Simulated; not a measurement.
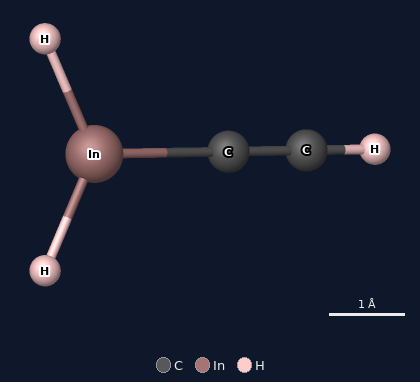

**Figure 1.** The input geometry (ball-and-stick view, seen at a tilt). Sticks mark near contacts.

**Run report: C$_{2}$H$_{3}$In, frequency calculation**

System: C$_{2}$H$_{3}$In, SMILES C#[C][InH2].
Method: PBE/def2-SVP, RKS, core potentials def2-SVP.

The geometry was optimised with PBE/def2-SVP.

### Input
```yaml
basis:
  gaussian:
    orbitals: def2-SVP
crystal:
  periodic: [false, false, false]
  atoms:
    - symbol: C
      position_ang: [-0.188951, -1.952589, 0.015397]
    - symbol: C
      position_ang: [-0.070074, -0.725191, 0.005759]
    - symbol: In
      position_ang: [0.134232, 1.386039, -0.010923]
    - symbol: H
      position_ang: [-0.293381, -3.030738, 0.023870]
    - symbol: H
      position_ang: [0.682604, 2.103716, -1.490884]
    - symbol: H
      position_ang: [-0.264429, 2.218662, 1.456682]
magnetization:
  spin_polarized: false
hamiltonian:
  xc: pbe
phonons:
  temperatures: {t_min: 298.15, t_max: 298.15, t_step: 1}
```

Hardware: 1 thread of Arm Neoverse V1, 112 GiB of memory available, shared host.

Launch command:
```bash
dft run job.yaml --threads 1 --pin off --max-ram 3480MiB --events-out events.jsonl --progress --plain --runs-dir runs
```

### Output
```
Functional definition: PBE
  name "PBE"
  parameter kappa = 0.804
  parameter beta = 0.06672455060314922
  exchange = pbe_x(kappa = kappa, mu = beta*pi^2/3)
  correlation = pbe_c(beta = beta)
806 factors; their error is unknown
mean field evaluation 1: about -7282.5368 eV, gradient 4.6e1 eV
mean field evaluation 2: about -7239.5135 eV, gradient 1.1e2 eV
mean field evaluation 4: about -7287.2535 eV, gradient 2.8e1 eV
mean field evaluation 8: about -7289.2081 eV, gradient 3.9e-2 eV
mean field evaluation 16: about -7289.1921 eV, gradient 1.1e-5 eV
mean field -7289.19210491 eV, -267.8728690634 hartree, gradient 1.1e-5 eV, S^2 0.000000; 0 other end points of the search recorded, 0 dependent functions left out
the calculation of the forces begins
reference -7289.19214996 eV, -267.8728707192 hartree; 18, 18 occupied and 51, 51 virtual orbitals, 806 factors
these checks for a lower state are left out or cut short: stability, starts, cluster_reference, orbital_swaps, neighbouring_geometries, increment
806 factors; their error is unknown
mean field -7289.19208684 eV, -267.8728683997 hartree, gradient 1.9e-6 eV, S^2 0.000000; 0 other end points of the search recorded, 0 dependent functions left out
[... from here on the field's lines of each further geometry are left out, up to the last ...]
the calculation of the forces begins
reference -7289.19212384 eV, -267.8728697594 hartree; 18, 18 occupied and 51, 51 virtual orbitals, 806 factors
these checks for a lower state are left out or cut short: stability, starts, cluster_reference, orbital_swaps, neighbouring_geometries, increment
806 factors; their error is unknown
mean field -7289.19207868 eV, -267.8728680998 hartree, gradient 1.4e-6 eV, S^2 0.000000; 0 other end points of the search recorded, 0 dependent functions left out
the calculation of the forces begins
reference -7289.19212374 eV, -267.8728697557 hartree; 18, 18 occupied and 51, 51 virtual orbitals, 806 factors
Total energy: -7289.19214996 eV, -267.8728707192 hartree
Atom 0 at    -0.188951    -1.952589     0.015397 Å, force     0.000156     0.001587     0.000013 eV/Å
Atom 1 at    -0.070074    -0.725191     0.005759 Å, force    -0.000123    -0.001935     0.000011 eV/Å
Atom 2 at     0.134232     1.386039    -0.010923 Å, force    -0.000320     0.000568    -0.000120 eV/Å
Atom 3 at    -0.293381    -3.030738     0.023870 Å, force    -0.000024    -0.000435     0.000004 eV/Å
Atom 4 at     0.682604     2.103716    -1.490884 Å, force     0.000147     0.000110     0.000075 eV/Å
Atom 5 at    -0.264429     2.218662     1.456682 Å, force     0.000165     0.000105     0.000018 eV/Å
Dipole moment:     0.005514     0.056513    -0.000435 e Å
Vibrations: 173.12 179.29 401.93 428.36 523.96 576.23 667.28 710.79 1756.80 1761.52 2037.27 3381.19 cm⁻¹, zero-point energy 0.780959 eV
```

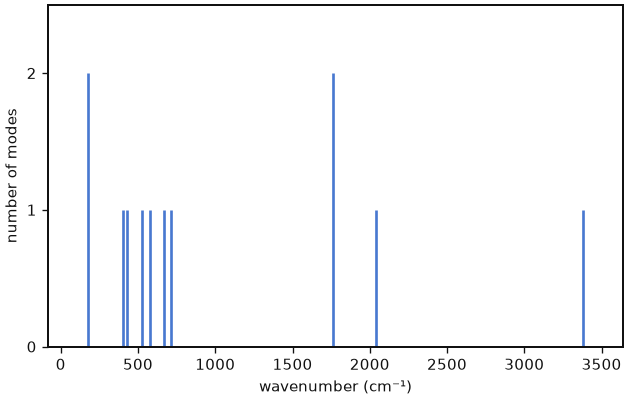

**Figure 2.** Harmonic vibrational wavenumbers from the force constants; neighbouring modes closer than 15 cm⁻¹ are counted in one stick. 12 modes from 173 to 3381 cm⁻¹, none imaginary.

### Results in brief

| quantity | value |
| --- | --- |
| outcome | converged |
| total energy | −267.872871 hartree |
| basis functions | 69 |
| largest force | 0.002 eV/Å |
| zero-point energy | 0.028700 hartree |
| dipole moment | 0.27 D |
| wavenumbers, lowest and highest | 173 and 3381 cm⁻¹ |
| wall time | 39 s |
| peak memory | 0.1 GiB |
